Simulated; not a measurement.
# Cd₄SeS₃: an alloy's bands

An alloy of CdS and CdSe with 25 % of CdSe (Cd₄SeS₃, 16 atoms in one periodic arrangement; its atoms are relaxed, its cell lies between those of the end members). The parent structure has space group P6₃mc. The map gives the weight that the alloy's states hold at each wave vector k of the small cell. For this picture levels are drawn 200 meV wide (full width at half height); dark means much weight. Taken from a PBEsol calculation by the program (a plane-wave cutoff of 420 eV and 4 × 4 × 4 k-points). Zero is the highest filled state on the path.

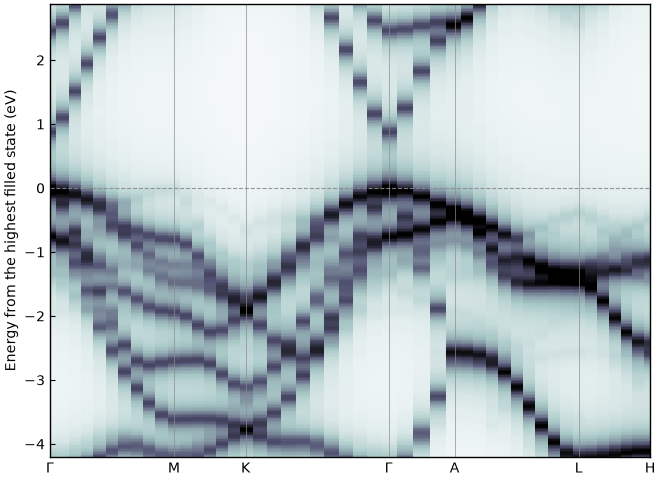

The table counts levels that hold over a fifth of a state; what lies within 0.08 eV is counted together and can hold more than one state. Of the labelled points, Γ has the lowest empty level, at 0.87 eV.

| point | highest filled level (eV) | small-cell states held | lowest empty level (eV) | small-cell states held  |
| --- | --- | --- | --- | --- |
| Γ | 0.00 | 2.81 | 0.87 | 0.98 |
| M | −0.81 | 0.95 | 3.44 | 0.95 |
| K | −1.69 | 0.56 | 4.39 | 0.94 |
| A | −0.38 | 3.59 | 2.55 | 1.93 |
| L | −1.25 | 0.82 | 3.17 | 1.89 |
| H | −1.10 | 1.40 | 4.09 | 1.83 |

One arrangement and one direction of each kind are shown; averaging over many would merge split levels into broadened bands. The functional's gaps are too small as a rule. Spin–orbit coupling is left out.

Run time: 4.4 min on 4 threads of Arm Neoverse N1, shared host (SCF, states at listed k-points and DOS, PBEsol, Cd4SeS3, 16 atoms, k-mesh 4×4×4, cutoff 420 eV).
